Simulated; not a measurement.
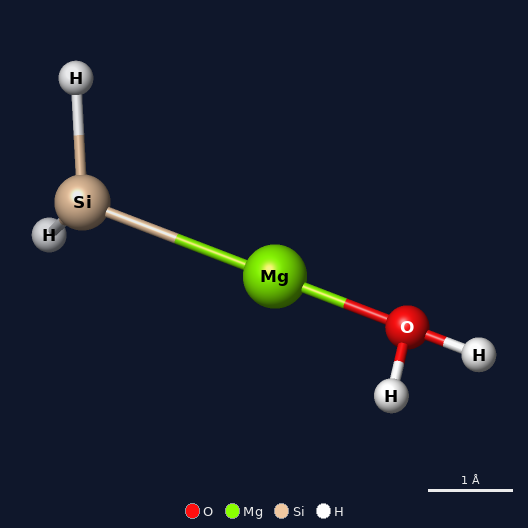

Starting geometry of the run.

Input file:

```yaml
crystal:
  periodic: [false, false, false]
  atoms:
    - {symbol: O, position_ang: [-1.745827, -2.220817, -0.174688]}
    - {symbol: Mg, position_ang: [-0.660649, -0.839863, -0.066519]}
    - {symbol: Si, position_ang: [0.918891, 1.166370, 0.093591]}
    - {symbol: H, position_ang: [-2.335087, -2.958737, -0.241197]}
    - {symbol: H, position_ang: [2.124499, 1.020544, -0.776299]}
    - {symbol: H, position_ang: [-2.090679, -2.319380, 0.726568]}
    - {symbol: H, position_ang: [0.266286, 2.446740, -0.314168]}
basis:
  gaussian: {orbitals: def2-SVP}
hamiltonian: {xc: pbe, dispersion: d4}
relax: {f_tol: 0.03, max_steps: 250}
```

It was started with:

```sh
dft run in.yaml --threads 2 --pin off --events-out ev --progress --plain --max-ram 4352MiB
```

Result (its end):

```
mean field -15417.28326577 eV, -566.5747098072 hartree, gradient 1.0e-5 eV, S^2 0.000000; 1 other end points of the search recorded, 0 dependent functions left out
the calculation of the forces begins
reference -15417.28331758 eV, -566.5747117110 hartree; 19, 19 occupied and 51, 51 virtual orbitals, 750 factors
Total energy: -15417.38074795 eV, -566.5782922110 hartree
Atom 0 at    -1.843787    -2.171892     0.069617 Å, force     0.010568     0.009058    -0.019523 eV/Å
Atom 1 at    -0.462969    -0.602678    -0.414054 Å, force     0.005148     0.010558     0.010853 eV/Å
Atom 2 at     1.034607     1.275368     0.410002 Å, force     0.014313    -0.026174    -0.023543 eV/Å
Atom 3 at    -2.283275    -2.813646    -0.526174 Å, force    -0.004817    -0.003875    -0.007978 eV/Å
Atom 4 at     1.964283     0.885988    -0.780043 Å, force    -0.022732     0.015406     0.023814 eV/Å
Atom 5 at    -2.062232    -2.441894     0.986369 Å, force    -0.006176    -0.008621     0.025966 eV/Å
Atom 6 at     0.130808     2.163610    -0.498429 Å, force     0.003698     0.003648    -0.009589 eV/Å
Dipole moment:    -1.203170    -1.498075    -0.060359 e Å
```

The calculation behind this (7 atoms in its input) took 12 s of wall time on 2 threads of Arm Neoverse V1. The host was shared, and the program was a development build.
